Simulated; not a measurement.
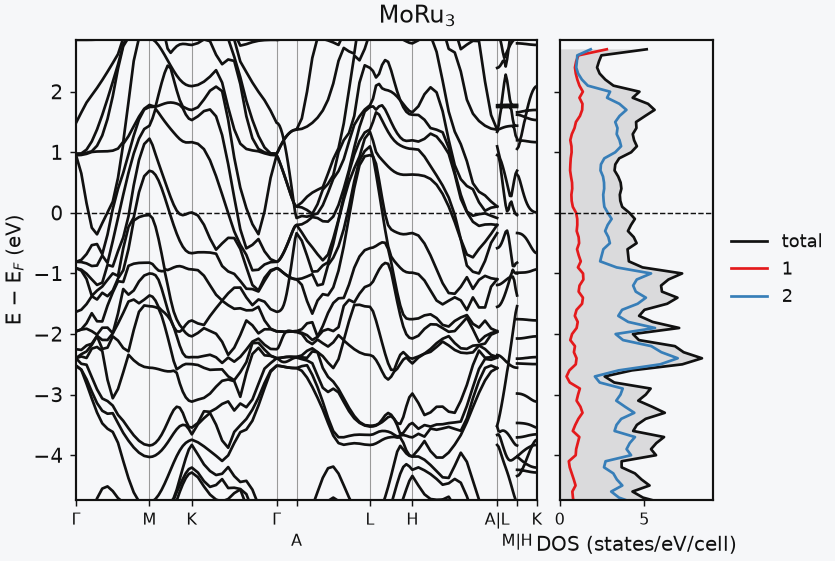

Band structure and density of states. Energies are counted from the Fermi level. The partial curves are projected on Löwdin-orthogonalised atomic shells.

The material is MoRu₃, space group P-6m2 (No. 187), 4 atoms in the cell.

DFT PBE, scalar-relativistic, plane waves, PAW, no spin polarisation, 18×18×6 k mesh, 420 eV cutoff.

Assign each number in the legend. The candidates: Mo 4d, Ru 4d.

1 is Mo 4d; 2 is Ru 4d.

Does this material conduct, going by its bands?

A metal: bands cross the Fermi level along this path.

The structure is an invented one, so it need not be a known or stable phase.

Time and hardware: the PBE single point behind this (4 atoms in its input) took 54 s of wall time on one thread of Intel Xeon 6975P-C (Granite Rapids), with a peak memory of 0.68 GiB. The host was shared, and the program was a development build.
